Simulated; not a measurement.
## Run report: C16H7F, nudged elastic band (part 1 of 3)

The run: nudged elastic band of C16H7F (slab, 24 atoms in the cell). Method and program: DFT LDA, scalar-relativistic, plane waves, PAW, PAW set soft_1, no spin polarisation.

The run did not end well. One setting was made poor on purpose. The input holds or restrains some coordinates. It belongs to a series of runs on one base structure; here: band between the two ends.

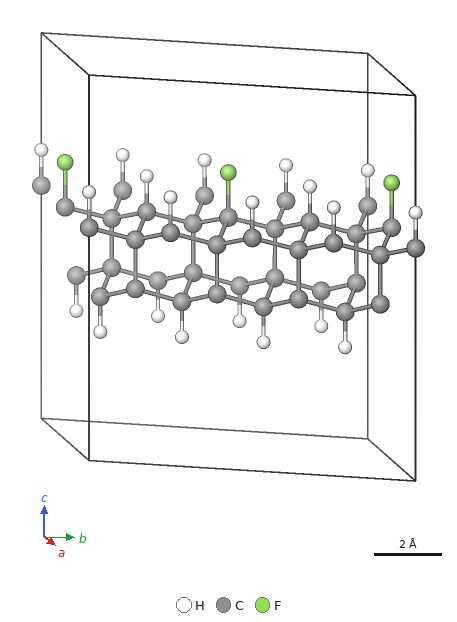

**Figure 1.** The starting structure (ball-and-stick view of the 1 × 2 repeat of the cell, with the vacuum cut short, seen slightly off an axis). An atom can appear more than once, as a periodic image. Near neighbours in the periodic cell (some may lie outside the picture): H has 1 C at 1.10 to 1.11 Å; C has 3 C at 1.53 to 1.55 Å and 1 H at 1.10 to 1.11 Å; C has 4 C at 1.53 to 1.55 Å; C has 3 C at 1.54 Å and 1 F at 1.40 Å; F has 1 C at 1.40 Å.

### Outcome

- outcome: not converged
- barrier, forward (band not converged): 5.999 eV
- barrier, backward: −0.011 eV
- hardware: 1 thread of Arm Neoverse V1, 24 GiB of memory available, shared host
- wall time: 13 min
- peak memory: 0.59 GiB

### Diagnosis

The run did not converge: “NEB band did not converge after 43 iterations: max|band force component| = 4.24e-1 eV/Å (threshold 5.0e-2); raise `neb.max_iterations` in a new run, which can start from the last band evaluated (`neb.initial_path`, with `crystal.atoms` and `neb.final_atoms` set to its first and last images), add images, or start from endpoints closer to local minima …” Its last values are not results. The program warns: the PAW datasets were made with another functional. A deliberately poor setting: soft spring.

### Input file
```yaml
crystal:
  lattice:
    - [5.048742, 0.0, 0.0]
    - [2.524371, 4.372339, 0.0]
    - [0.0, 0.0, 15.776426]
  atoms:
    - { symbol: H, position: [0.1666667, 0.1666667, 0.0633857] }
    - { symbol: H, position: [0.6666667, 0.1666667, 0.0633857] }
    - { symbol: H, position: [0.1666667, 0.6666667, 0.0633857] }
    - { symbol: H, position: [0.6666667, 0.6666667, 0.0633857] }
    - { symbol: C, position: [0.1666667, 0.1666667, 0.13311] }
    - { symbol: C, position: [0.6666667, 0.1666667, 0.13311] }
    - { symbol: C, position: [0.1666667, 0.6666667, 0.13311] }
    - { symbol: C, position: [0.6666667, 0.6666667, 0.13311] }
    - { symbol: C, position: [-0.1666667, 0.3333333, 0.1657717] }
    - { symbol: C, position: [0.3333333, 0.3333333, 0.1657717] }
    - { symbol: C, position: [-0.1666667, 0.8333333, 0.1657717] }
    - { symbol: C, position: [0.3333333, 0.8333333, 0.1657717] }
    - { symbol: C, position: [-0.16666123, 0.33332554, 0.26287829] }
    - { symbol: C, position: [0.33272906, 0.33454334, 0.26295271] }
    - { symbol: C, position: [-0.16545686, 0.8327155, 0.26295312] }
    - { symbol: C, position: [0.33274078, 0.83271328, 0.26295262] }
    - { symbol: C, position: [-0.00043903, 0.000882, 0.29370273] }
    - { symbol: C, position: [0.49998795, 8.21e-06, 0.29249993] }
    - { symbol: C, position: [-0.00045104, 0.49953718, 0.29370655] }
    - { symbol: C, position: [0.50092545, 0.49953204, 0.29370814] }
    - { symbol: H, position: [-0.00036787, 0.49962345, 0.36392653] }
    - { symbol: H, position: [0.50080467, 0.49962025, 0.36392939] }
    - { symbol: F, position: [0.50000805, 0.99998549, 0.38115536] }
    - { symbol: H, position: [-0.00027925, 1.00061808, 0.36391854] }
basis:
  ecutwfc: 420.0
kpoints:
  mp_grid: { grid: [3, 3, 1] }
hamiltonian:
  xc: lda
  pseudopotentials: { kind: paw, paw: { folder: soft_1 } }
scf:
  occupations: { method: gaussian, width: 0.02 }
  lower_state_search: "off"
  max_iter: 97
neb:
  images: 3
  f_tol: 0.05
  max_iterations: 43
  order_check: false
  spring: 0.1
  optimiser: fire
  constraints: [{ sites: [0, 1, 2, 3, 4, 5, 6, 7, 8, 9, 10, 11] }]
  final_atoms:
    - { symbol: H, position: [0.16666667, 0.16666667, 0.06338571] }
    - { symbol: H, position: [0.66666667, 0.16666667, 0.06338571] }
    - { symbol: H, position: [0.16666663, 0.6666667, 0.06338571] }
    - { symbol: H, position: [0.66666667, 0.6666667, 0.06338571] }
    - { symbol: C, position: [0.16666667, 0.16666667, 0.13311] }
    - { symbol: C, position: [0.66666667, 0.16666667, 0.13311] }
    - { symbol: C, position: [0.16666663, 0.6666667, 0.13311] }
    - { symbol: C, position: [0.66666667, 0.6666667, 0.13311] }
    - { symbol: C, position: [-0.16666669, 0.33333335, 0.16577171] }
    - { symbol: C, position: [0.33333334, 0.33333335, 0.16577171] }
    - { symbol: C, position: [-0.16666668, 0.83333337, 0.16577171] }
    - { symbol: C, position: [0.33333332, 0.83333337, 0.16577171] }
    - { symbol: C, position: [-0.17221519, 0.34118427, 0.26500381] }
    - { symbol: C, position: [0.33103092, 0.34118427, 0.26500381] }
    - { symbol: C, position: [-0.16666823, 0.83333645, 0.26038748] }
    - { symbol: C, position: [0.32795108, 0.84409784, 0.26662283] }
    - { symbol: C, position: [-0.01305328, 0.01141351, 0.29172308] }
    - { symbol: C, position: [0.50163977, 0.01141351, 0.29172308] }
    - { symbol: C, position: [-0.00318219, 0.50636437, 0.2944112] }
    - { symbol: C, position: [0.49485603, 0.51028795, 0.29537354] }
    - { symbol: H, position: [-0.00482792, 0.50965585, 0.36451275] }
    - { symbol: H, position: [0.49503456, 0.50993088, 0.36557661] }
    - { symbol: F, position: [0.23445317, 1.03109367, 0.40190282] }
    - { symbol: H, position: [-0.2717093, 1.04341861, 0.36289206] }
```

Run as:
```bash
dft run input.yaml --threads 1 --pin off --max-ram 3072MiB --backend cpu --events-out ev --progress --plain --runs-dir out
```

### The program's output
```
Warning: neb: disabling space-group detection — the band's intermediate images generally break the endpoint symmetry, so no spatial operation reduces the k-mesh or symmetrises the density, except that a semilocal band can use its path's symmetry ahead of convergence; time reversal is kept, so that k and −k are solved as one point where they differ and the mesh holds both, and exact exchange and, on two spinor components, a DFT+U term hold to it where the run has them: on two components no moment then forms, and a state that bears one, which a typed moment (crystal.atoms[].spin; refused beside efield: under a hybrid functional) reaches, can lie lower, under hf by electronvolts; crystal.symmetry.detect: false (a key that needs symmetry detection or time reversal refuses this as the deck is read) with time_reversal: false beside it drops time reversal too
Warning: [file] the record states the generating functional pbe (its physics header spells it `PBE`), which answers neither for hamiltonian.xc's functional nor for the lda family's — results may be inconsistent (PPs are generated against a specific XC)
Warning: [file] the record states the generating functional pbe (its physics header spells it `PBE`), which answers neither for hamiltonian.xc's functional nor for the lda family's — results may be inconsistent (PPs are generated against a specific XC)
Warning: [file] the record states the generating functional pbe (its physics header spells it `PBE`), which answers neither for hamiltonian.xc's functional nor for the lda family's — results may be inconsistent (PPs are generated against a specific XC)
Engine: dft, aarch64-unknown-linux-gnu
Pseudopotentials: kind: paw
Pseudopotential: H, paw, valence charge 1, recommended cutoff 420 eV (normal), [file]
Pseudopotential: C, paw, valence charge 4, recommended cutoff 420 eV (normal), [file]
Pseudopotential: F, paw, valence charge 7, recommended cutoff 420 eV (normal), [file]
Functional definition: SPW92
  exchange = slater_x
  correlation = pw_c
NEB image 0
Crystal: 24 atoms, lattice volume = 348.262 Å³
Basis set: ecut = 420 eV, 6899 PW (Γ)
Bands: 63, of which v1, the nominal top of the filled ones, is band 39 counted from 1 (38 counted from 0)
Symmetry: 1 space group operations
k-points: 5 of 9 (time reversal used)
Non-local potential: H, projectors of the file, l = 0: 2, l = 1: 1
Non-local potential: C, projectors of the file, l = 0: 2, l = 1: 2, l = 2: 1
Non-local potential: F, projectors of the file, l = 0: 2, l = 1: 2, l = 2: 1
PAW form: soft (Blöchl's): semilocal exchange-correlation on the pseudo side does not see the compensation charge
PAW frozen core: C, regenerated for the run's functional, and the local potential with it (the file was generated under x = pbe(κ = 0.804, μ = 0.2195149727645171), c = pbe(β = 0.06672455060314922))
PAW frozen core: F, regenerated for the run's functional, and the local potential with it (the file was generated under x = pbe(κ = 0.804, μ = 0.2195149727645171), c = pbe(β = 0.06672455060314922))
PAW one-centre angular grid: H, 110 points (default); XC on 64 Gauss nodes
PAW one-centre angular grid: C, 110 points (default); XC on 64 Gauss nodes
PAW one-centre angular grid: F, 110 points (default); XC on 64 Gauss nodes
Initial density: superposition of atomic densities (neutral atoms: chi_scale 0, normalization atom)
Initial wavefunctions: pseudopotential atomic-orbital guess
Functional: x = slater, c = lda
SCF iter   1: F=—  HF=-4802.156256 eV  |F-HF|=—  |Δ(HF+E_count)|=         —  Δρ=8.90e-2  dr2=2.66e1  ethr=3.10e-3  ⟨swp⟩=8.6  Hψ=1761  notcnv=0  defer=35
preconditioner: auto → Resta (q_TF=auto, 2.126 Å⁻¹)  ε∞=2.0  [insulator: Δε(μ)=6.608 eV  Ē_g=17.321 eV  σ=0.020 eV  W_gap=1.00  n_scr=52 (ndim 8)  ℏωp=17.6 eV  f_vac=0.531  D(μ)=0.00/eV (n_scr^D=0)  ε∞_Penn≈2.0  vacuum switching on, ρ_ref=2.2e-2 e/Å³]
SCF iter   2: F=—  HF=-4793.207791 eV  |F-HF|=—  |Δ(HF+E_count)|=    8.95e0  Δρ=3.92e-2  dr2=3.71e0  ethr=3.10e-3  ⟨swp⟩=5.0  Hψ=772  notcnv=0  defer=96
SCF iter   3: F=—  HF=-4791.831875 eV  |F-HF|=—  |Δ(HF+E_count)|=    1.38e0  Δρ=7.68e-3  dr2=1.46e-1  ethr=3.10e-3  ⟨swp⟩=4.0  Hψ=594  notcnv=0  defer=83
SCF iter   4: F=—  HF=-4791.799591 eV  |F-HF|=—  |Δ(HF+E_count)|=   3.23e-2  Δρ=2.06e-3  dr2=1.26e-2  ethr=1.87e-4  ⟨swp⟩=4.0  Hψ=501  notcnv=0  defer=83
SCF iter   5: F=—  HF=-4791.798182 eV  |F-HF|=—  |Δ(HF+E_count)|=   1.41e-3  Δρ=8.44e-4  dr2=1.72e-3  ethr=1.62e-5  ⟨swp⟩=3.2  Hψ=576  notcnv=0  defer=83
SCF iter   6: F=—  HF=-4791.798018 eV  |F-HF|=—  |Δ(HF+E_count)|=   1.64e-4  Δρ=2.26e-4  dr2=1.07e-4  ethr=2.20e-6  ⟨swp⟩=2.2  Hψ=452  notcnv=0  defer=83
SCF iter   7: F=—  HF=-4791.798030 eV  |F-HF|=—  |Δ(HF+E_count)|=   1.24e-5  Δρ=7.82e-5  dr2=1.19e-5  ethr=1.37e-7  ⟨swp⟩=2.0  Hψ=455  notcnv=0  defer=83
SCF iter   8: F=—  HF=-4791.798059 eV  |F-HF|=—  |Δ(HF+E_count)|=   2.90e-5  Δρ=1.63e-5  dr2=5.57e-7  ethr=1.52e-8  ⟨swp⟩=2.0  Hψ=444  notcnv=0  defer=83
SCF iter   9: F=-4791.798059 eV  HF=-4791.798059 eV  |F-HF|=5.26e-9  |Δ(HF+E_count)|=   1.72e-7  Δρ=4.38e-6  dr2=3.75e-8  ethr=1.28e-10  ⟨swp⟩=5.0  Hψ=1068  notcnv=0
SCF 1 converged in 9 iterations: F = -4791.798059 eV  dr2 = 3.75e-8
  greatest PAW one-centre occupation: 0.926 electrons in one spin orbital (limit 2), on the F atom at site 22 (counted from 0), in its partial waves of l = 0
NSCF: frozen V_eff on 5 k-points
NEB image 4
SCF iter   1: F=—  HF=-4795.209897 eV  |F-HF|=—  |Δ(HF+E_count)|=         —  Δρ=8.73e-2  dr2=2.48e1  ethr=3.10e-3  ⟨swp⟩=8.0  Hψ=1689  notcnv=0  defer=46
preconditioner: auto → Resta (q_TF=auto, 2.126 Å⁻¹)  ε∞=2.1  [insulator: Δε(μ)=1.114 eV  Ē_g=16.639 eV  σ=0.020 eV  W_gap=1.00  n_scr=52 (ndim 8)  ℏωp=17.6 eV  f_vac=0.526  D(μ)=0.00/eV (n_scr^D=0)  ε∞_Penn≈2.1  vacuum switching on, ρ_ref=2.0e-2 e/Å³]
SCF iter   2: F=—  HF=-4787.357333 eV  |F-HF|=—  |Δ(HF+E_count)|=    7.85e0  Δρ=4.62e-2  dr2=5.44e0  ethr=3.10e-3  ⟨swp⟩=4.2  Hψ=756  notcnv=0  defer=96
SCF iter   3: F=—  HF=-4787.298577 eV  |F-HF|=—  |Δ(HF+E_count)|=   5.88e-2  Δρ=4.47e-2  dr2=6.38e0  ethr=3.10e-3  ⟨swp⟩=3.4  Hψ=688  notcnv=0  defer=96
SCF iter   4: F=—  HF=-4785.833692 eV  |F-HF|=—  |Δ(HF+E_count)|=    1.46e0  Δρ=8.08e-3  dr2=2.10e-1  ethr=3.10e-3  ⟨swp⟩=3.2  Hψ=594  notcnv=0  defer=96
SCF iter   5: F=—  HF=-4785.794892 eV  |F-HF|=—  |Δ(HF+E_count)|=   3.88e-2  Δρ=3.97e-3  dr2=4.83e-2  ethr=2.69e-4  ⟨swp⟩=3.4  Hψ=575  notcnv=0  defer=96
SCF iter   6: F=—  HF=-4785.787701 eV  |F-HF|=—  |Δ(HF+E_count)|=   7.19e-3  Δρ=9.94e-4  dr2=2.21e-3  ethr=6.19e-5  ⟨swp⟩=3.4  Hψ=407  notcnv=0  defer=96
SCF iter   7: F=—  HF=-4785.787715 eV  |F-HF|=—  |Δ(HF+E_count)|=   1.36e-5  Δρ=3.06e-4  dr2=3.88e-4  ethr=2.83e-6  ⟨swp⟩=2.0  Hψ=419  notcnv=0  defer=96
SCF iter   8: F=—  HF=-4785.787698 eV  |F-HF|=—  |Δ(HF+E_count)|=   1.73e-5  Δρ=8.68e-5  dr2=2.84e-5  ethr=4.98e-7  ⟨swp⟩=2.6  Hψ=428  notcnv=0  defer=96
SCF iter   9: F=—  HF=-4785.787723 eV  |F-HF|=—  |Δ(HF+E_count)|=   2.58e-5  Δρ=4.32e-5  dr2=7.42e-6  ethr=3.64e-8  ⟨swp⟩=1.6  Hψ=326  notcnv=0  defer=96
SCF iter  10: F=—  HF=-4785.787723 eV  |F-HF|=—  |Δ(HF+E_count)|=   4.91e-7  Δρ=1.17e-5  dr2=5.88e-7  ethr=9.51e-9  ⟨swp⟩=2.0  Hψ=242  notcnv=0  defer=96
SCF iter  11: F=-4785.787723 eV  HF=-4785.787723 eV  |F-HF|=2.94e-8  |Δ(HF+E_count)|=   4.60e-8  Δρ=2.81e-6  dr2=3.77e-8  ethr=1.28e-10  ⟨swp⟩=5.0  Hψ=1084  notcnv=0
SCF 2 converged in 11 iterations: F = -4785.787723 eV  dr2 = 3.77e-8
  greatest PAW one-centre occupation: 0.930 electrons in one spin orbital (limit 2), on the F atom at site 22 (counted from 0), in its partial waves of l = 0
NSCF: frozen V_eff on 5 k-points
[...]
NEB end point (image 0): max|allowed force component| = 5.285e-3 eV/Å (the criterion of neb.relax_end_points is 1.000e-2)
NEB end point (image 4): max|allowed force component| = 1.527e-2 eV/Å (the criterion of neb.relax_end_points is 1.000e-2)
NEB image 1
preconditioner: auto → Resta (q_TF=auto, 2.126 Å⁻¹)  ε∞=2.0  [insulator: Δε(μ)=6.029 eV  Ē_g=17.156 eV  σ=0.020 eV  W_gap=1.00  n_scr=52 (ndim 8)  ℏωp=17.6 eV  f_vac=0.530  D(μ)=0.00/eV (n_scr^D=0)  ε∞_Penn≈2.0  vacuum switching on, ρ_ref=2.1e-2 e/Å³]
  greatest PAW one-centre occupation: 0.927 electrons in one spin orbital (limit 2), on the F atom at site 22 (counted from 0), in its partial waves of l = 0
NEB image 2
preconditioner: auto → Resta (q_TF=auto, 2.126 Å⁻¹)  ε∞=2.1  [insulator: Δε(μ)=4.582 eV  Ē_g=16.932 eV  σ=0.020 eV  W_gap=1.00  n_scr=52 (ndim 8)  ℏωp=17.6 eV  f_vac=0.529  D(μ)=0.00/eV (n_scr^D=0)  ε∞_Penn≈2.1  vacuum switching on, ρ_ref=2.1e-2 e/Å³]
  greatest PAW one-centre occupation: 0.929 electrons in one spin orbital (limit 2), on the F atom at site 22 (counted from 0), in its partial waves of l = 0
NEB image 3
preconditioner: auto → Resta (q_TF=auto, 2.126 Å⁻¹)  ε∞=2.1  [insulator: Δε(μ)=2.521 eV  Ē_g=16.740 eV  σ=0.020 eV  W_gap=1.00  n_scr=52 (ndim 8)  ℏωp=17.6 eV  f_vac=0.527  D(μ)=0.00/eV (n_scr^D=0)  ε∞_Penn≈2.1  vacuum switching on, ρ_ref=2.0e-2 e/Å³]
  greatest PAW one-centre occupation: 0.931 electrons in one spin orbital (limit 2), on the F atom at site 22 (counted from 0), in its partial waves of l = 0
NEB iter   1: max|band force component| = 3.382e0 eV/Å  barrier→ = 6.0103 eV  barrier← = 0.0000 eV  Δτ_max = 0.0508 Å  (49 SCF iters)
NEB image 1
Initial density: handed on by an earlier stage of this run
Initial wavefunctions: those handed on with the density
preconditioner: auto → Resta (q_TF=auto, 2.126 Å⁻¹)  ε∞=2.2  [insulator: Δε(μ)=3.383 eV  Ē_g=15.866 eV  σ=0.020 eV  W_gap=1.00  n_scr=52 (ndim 8)  ℏωp=17.6 eV  f_vac=0.560  D(μ)=0.00/eV (n_scr^D=0)  ε∞_Penn≈2.2  vacuum switching on, ρ_ref=1.8e-2 e/Å³]
NEB image 2
preconditioner: auto → Resta (q_TF=auto, 2.126 Å⁻¹)  ε∞=2.3  [insulator: Δε(μ)=2.699 eV  Ē_g=15.685 eV  σ=0.020 eV  W_gap=1.00  n_scr=52 (ndim 8)  ℏωp=17.6 eV  f_vac=0.558  D(μ)=0.00/eV (n_scr^D=0)  ε∞_Penn≈2.3  vacuum switching on, ρ_ref=1.8e-2 e/Å³]
NEB image 3
preconditioner: auto → Resta (q_TF=auto, 2.126 Å⁻¹)  ε∞=2.3  [insulator: Δε(μ)=1.354 eV  Ē_g=15.525 eV  σ=0.020 eV  W_gap=1.00  n_scr=52 (ndim 8)  ℏωp=17.6 eV  f_vac=0.555  D(μ)=0.00/eV (n_scr^D=0)  ε∞_Penn≈2.3  vacuum switching on, ρ_ref=1.7e-2 e/Å³]
NEB iter   2: max|band force component| = 1.697e0 eV/Å  barrier→ = 6.0103 eV  barrier← = 0.0000 eV  Δτ_max = 0.0764 Å  (21 SCF iters)
[... from here on the SCF iterations and repeated set-up lines of each step are left out, up to the last step ...]
NEB image 1
NEB image 2
NEB image 3
NEB iter   3: max|band force component| = 1.952e0 eV/Å  barrier→ = 6.0103 eV  barrier← = 0.0000 eV  Δτ_max = 0.0071 Å  (21 SCF iters)
NEB image 1
NEB image 2
NEB image 3
NEB iter   4: max|band force component| = 1.615e0 eV/Å  barrier→ = 6.0103 eV  barrier← = 0.0000 eV  Δτ_max = 0.0130 Å  (17 SCF iters)
NEB image 1
NEB image 2
NEB image 3
NEB iter   5: max|band force component| = 1.057e0 eV/Å  barrier→ = 6.0103 eV  barrier← = 0.0000 eV  Δτ_max = 0.0166 Å  (18 SCF iters)
NEB image 1
NEB image 2
NEB image 3
NEB iter   6: max|band force component| = 7.226e-1 eV/Å  barrier→ = 6.0103 eV  barrier← = 0.0000 eV  Δτ_max = 0.0170 Å  (18 SCF iters)
NEB image 1
NEB image 2
NEB image 3
NEB iter   7: max|band force component| = 1.031e0 eV/Å  barrier→ = 6.0103 eV  barrier← = 0.0000 eV  Δτ_max = 0.0011 Å  (18 SCF iters)
NEB image 1
NEB image 2
NEB image 3
NEB iter   8: max|band force component| = 9.960e-1 eV/Å  barrier→ = 6.0103 eV  barrier← = 0.0000 eV  Δτ_max = 0.0021 Å  (11 SCF iters)
NEB image 1
NEB image 2
NEB image 3
NEB iter   9: max|band force component| = 9.282e-1 eV/Å  barrier→ = 6.0103 eV  barrier← = 0.0000 eV  Δτ_max = 0.0030 Å  (13 SCF iters)
NEB image 1
NEB image 2
NEB image 3
NEB iter  10: max|band force component| = 8.300e-1 eV/Å  barrier→ = 6.0103 eV  barrier← = 0.0000 eV  Δτ_max = 0.0038 Å  (14 SCF iters)
NEB image 1
NEB image 2
NEB image 3
NEB iter  11: max|band force component| = 7.052e-1 eV/Å  barrier→ = 6.0103 eV  barrier← = 0.0000 eV  Δτ_max = 0.0044 Å  (14 SCF iters)
NEB image 1
NEB image 2
NEB image 3
NEB iter  12: max|band force component| = 5.602e-1 eV/Å  barrier→ = 6.0103 eV  barrier← = 0.0000 eV  Δτ_max = 0.0047 Å  (14 SCF iters)
NEB image 1
NEB image 2
NEB image 3
NEB iter  13: max|band force component| = 3.802e0 eV/Å  barrier→ = 4.0933 eV  barrier← = -1.9170 eV  CI = image 3  Δτ_max = 0.0034 Å  (14 SCF iters)
NEB image 1
NEB image 2
NEB image 3
NEB iter  14: max|band force component| = 3.816e0 eV/Å  barrier→ = 4.1206 eV  barrier← = -1.8898 eV  CI = image 3  Δτ_max = 0.0069 Å  (12 SCF iters)
NEB image 1
NEB image 2
NEB image 3
NEB iter  15: max|band force component| = 3.841e0 eV/Å  barrier→ = 4.1754 eV  barrier← = -1.8349 eV  CI = image 3  Δτ_max = 0.0104 Å  (14 SCF iters)
NEB image 1
NEB image 2
NEB image 3
NEB iter  16: max|band force component| = 3.871e0 eV/Å  barrier→ = 4.2583 eV  barrier← = -1.7521 eV  CI = image 3  Δτ_max = 0.0139 Å  (14 SCF iters)
NEB image 1
NEB image 2
NEB image 3
NEB iter  17: max|band force component| = 3.896e0 eV/Å  barrier→ = 4.3695 eV  barrier← = -1.6408 eV  CI = image 3  Δτ_max = 0.0175 Å  (14 SCF iters)
NEB image 1
NEB image 2
NEB image 3
NEB iter  18: max|band force component| = 3.905e0 eV/Å  barrier→ = 4.5090 eV  barrier← = -1.5013 eV  CI = image 3  Δτ_max = 0.0210 Å  (15 SCF iters)
NEB image 1
NEB image 2
NEB image 3
NEB iter  19: max|band force component| = 3.880e0 eV/Å  barrier→ = 4.6753 eV  barrier← = -1.3350 eV  CI = image 3  Δτ_max = 0.0274 Å  (15 SCF iters)
NEB image 1
NEB image 2
NEB image 3
NEB iter  20: max|band force component| = 3.791e0 eV/Å  barrier→ = 4.8871 eV  barrier← = -1.1232 eV  CI = image 3  Δτ_max = 0.0352 Å  (16 SCF iters)
NEB image 1
NEB image 2
NEB image 3
NEB iter  21: max|band force component| = 3.575e0 eV/Å  barrier→ = 5.1458 eV  barrier← = -0.8645 eV  CI = image 3  Δτ_max = 0.0445 Å  (17 SCF iters)
NEB image 1
NEB image 2
NEB image 3
NEB iter  22: max|band force component| = 3.119e0 eV/Å  barrier→ = 5.4409 eV  barrier← = -0.5694 eV  CI = image 3  Δτ_max = 0.0551 Å  (18 SCF iters)
NEB image 1
NEB image 2
NEB image 3
NEB iter  23: max|band force component| = 2.243e0 eV/Å  barrier→ = 5.7369 eV  barrier← = -0.2735 eV  CI = image 3  Δτ_max = 0.0658 Å  (18 SCF iters)
NEB image 1
NEB image 2
NEB image 3
NEB iter  24: max|band force component| = 9.431e-1 eV/Å  barrier→ = 5.9596 eV  barrier← = -0.0507 eV  CI = image 3  Δτ_max = 0.0707 Å  (19 SCF iters)
NEB image 1
NEB image 2
NEB image 3
NEB iter  25: max|band force component| = 4.817e-1 eV/Å  barrier→ = 6.0078 eV  barrier← = -0.0025 eV  CI = image 3  Δτ_max = 0.0731 Å  (21 SCF iters)
NEB image 1
NEB image 2
NEB image 3
NEB iter  26: max|band force component| = 1.561e0 eV/Å  barrier→ = 5.8321 eV  barrier← = -0.1782 eV  CI = image 3  Δτ_max = 0.0017 Å  (21 SCF iters)
NEB image 1
NEB image 2
NEB image 3
NEB iter  27: max|band force component| = 1.584e0 eV/Å  barrier→ = 5.8335 eV  barrier← = -0.1768 eV  CI = image 3  Δτ_max = 0.0035 Å  (9 SCF iters)
NEB image 1
NEB image 2
```
